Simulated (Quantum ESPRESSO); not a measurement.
# Band gap under strain: 1T-SiS₂ monolayer

Runs of 1T-SiS₂ monolayer, by LDA in Quantum ESPRESSO; each point is a run of its own.

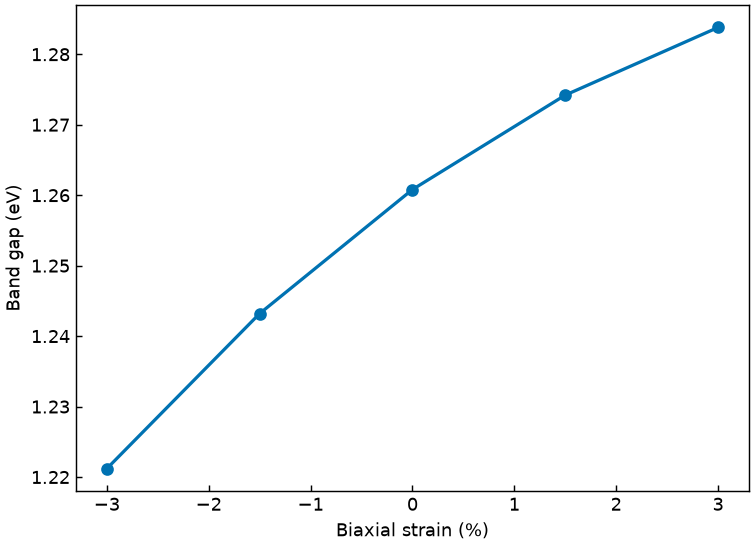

The gap is 1.26 eV in the starting cell, from which the strain counts, 1.22 eV at −3 % and 1.28 eV at +3 %. Among these cells the one at −1.5 % has the lowest energy, so the starting cell isn't quite the equilibrium of this functional. The gaps are taken between the mesh's k-points, so a finer mesh can make them a little smaller.

Unless a measurement is named, the values are calculated.

Run time: 3.8 min on 2 MPI ranks of Arm Neoverse V1, shared host (Quantum ESPRESSO, whole script of 5 runs, LDA, SiS2, k-mesh 12×12×1, cutoff 40 Ry).

[This study's Quantum ESPRESSO runs used version 7.5.]
